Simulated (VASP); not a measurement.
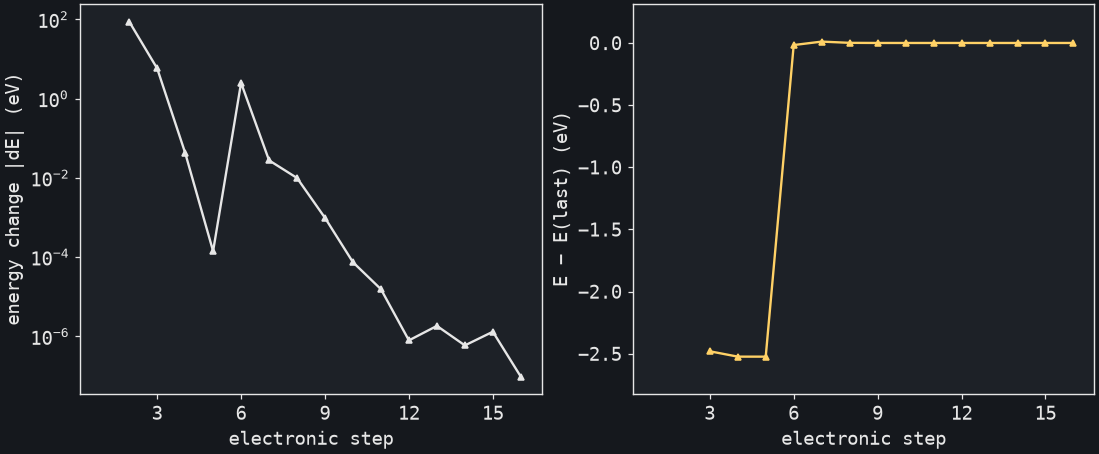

The plot shows the electronic steps of a calculation: energy change |dE|, free energy less its last value. The first two energies lie far off the scale and aren't drawn.

ZnSe (2 atoms in the cell), run with VASP.

INCAR
```
ENCUT = 520.000000
SIGMA = 0.020000
EDIFF = 1.00e-07
PREC = Accurate
IBRION = -1
ISIF = 2
ISMEAR = -1
NBANDS = 16
NSW = 0
LASPH = .TRUE.
LCHARG = .FALSE.
LWAVE = .FALSE.
LREAL = .FALSE.
METAGGA = RSCAN
LDAU = .TRUE.
LDAUTYPE = 2
LDAUL = 2 -1
LDAUU = 4.0 0
LDAUJ = 0 0
LMAXMIX = 4
NELM = 97
```

KPOINTS
```
KPOINTS created by Atomic Simulation Environment
0
Gamma
8 8 8
0 0 0
```

POSCAR
```
Zn Se
 1.0000000000000000
     0.0000000000000000    2.8324206844000002    2.7474480638999998
     2.8324206844000002    0.0000000000000000    2.7474480638999998
     2.8324206844000002    2.8324206844000002    0.0000000000000000
 Zn  Se
   1   1
Cartesian
  0.0000000000000000  0.0000000000000000  0.0000000000000000
  1.4162103421999999  1.4162103421999999  1.3737240319499997
```

> How did this run end?

Converged, in 16 steps. The energy change falls unevenly and jumps up by a factor of two or more 3 times on the way down, most sharply at step 6 (by about 4 orders of magnitude). The jump at step 6 comes where the charge density, held fixed for the first 5 steps, starts to be updated.

> Read the energy change at the first and at the last step drawn.

It starts near 90 and ends near 10⁻⁷ eV.

Run time: the VASP run behind this (2 atoms in its input) took 2.4 min (wall time) on one MPI rank of Intel Xeon Platinum 8488C. Launch command: `mpirun -np 1 vasp_std`. The host was shared with other jobs.
